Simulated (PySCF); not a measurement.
## Electronic structure of CO2 (SMILES O=C=O) in real space

```json
{"atom": "O", "x (Å)": "-1.1501", "y (Å)": "0.1637", "z (Å)": "-0.0122"}
{"atom": "C", "x (Å)": "0.0075", "y (Å)": "0.1020", "z (Å)": "-0.0083"}
{"atom": "O", "x (Å)": "1.1651", "y (Å)": "0.0403", "z (Å)": "-0.0045"}
```

Geometry: PBE0-D3(BJ)/def2-SVP.

These are results of DFT single point, gas phase, functional PBE0 in PySCF 2.14.0, density-fitted response routines, not measurements.

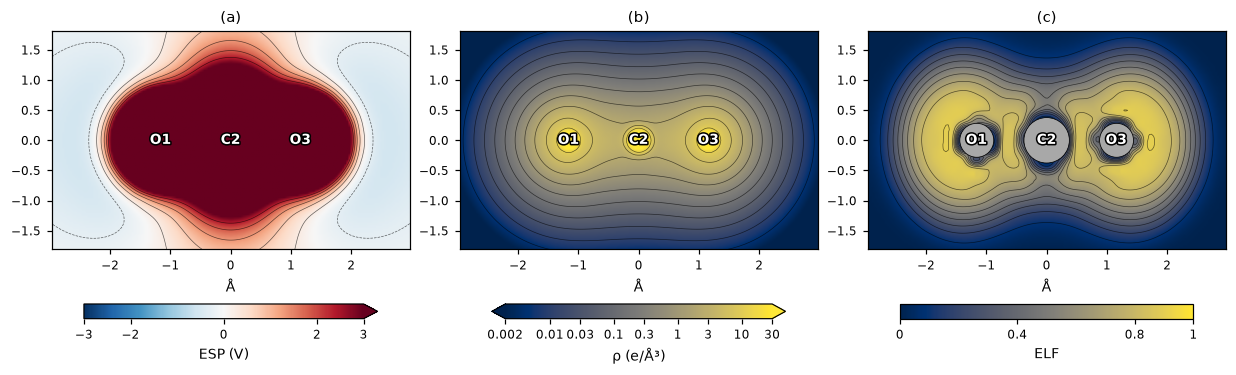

Figure 1. (a) electrostatic potential; (b) total electron density; (c) ELF on a plane that holds the molecular axis. Grey discs cover the atomic cores in the ELF map.

> Read the bonding off the picture.

- The section cuts through O and C sites.
- C–O (1.16 Å): ρ at the midpoint is about 3.8 e/Å³; the ELF peaks at about 0.85 between the atoms (a multiple bond).
- The ELF also peaks beside O1 and O3, away from the bonds: lone-pair regions.
- Outside the dense part of the molecule the potential is most negative (−0.6 V) near O1 and O3.

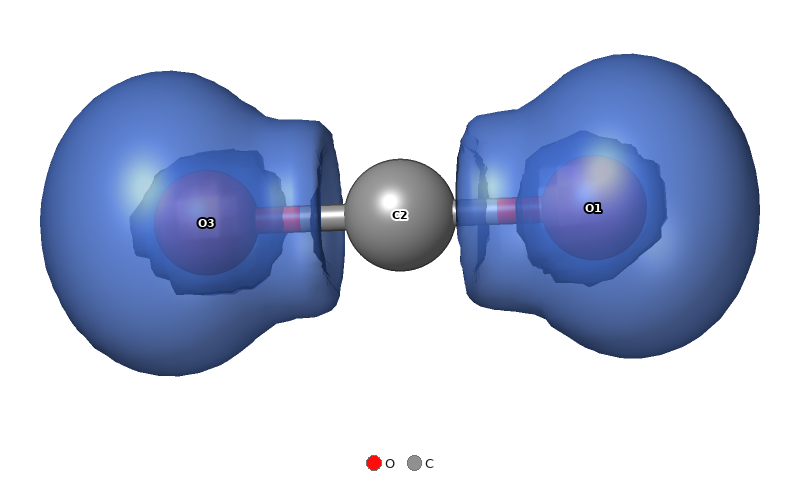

Figure 2. Isosurface of the electron localisation function at 0.75 (blue), seen from one side. Core shells and regions of very low density are left out.

> What do the ELF domains correspond to?

The ELF exceeds this value in two regions on O in which the atom's valence shell and bonds are merged.

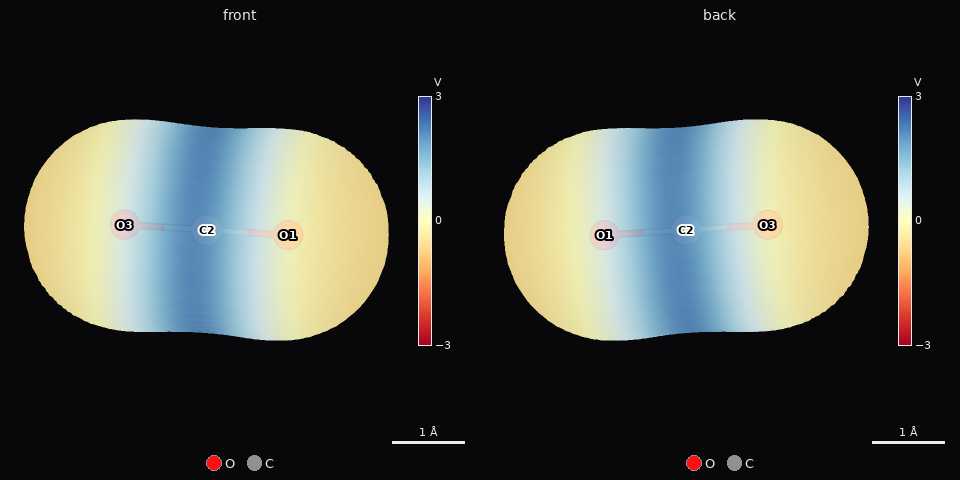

Figure 3. The molecular electrostatic potential painted on the density surface at 0.004 e/bohr³, seen from the front and from behind; the colour scale runs from red (negative) to blue (positive).

> Where is the surface potential most negative and most positive?

The most negative region (about −0.5 V) lies over O1 and O3, the most positive (about +2.1 V) over C2.

> What dipole moment does the calculation give?

Its dipole moment is zero.

The PySCF run behind this (3 atoms in its input) needed 1.3 s of wall time on one thread of Arm Neoverse V1, with a peak memory of 0.35 GiB. The host was shared, so the time is rough.
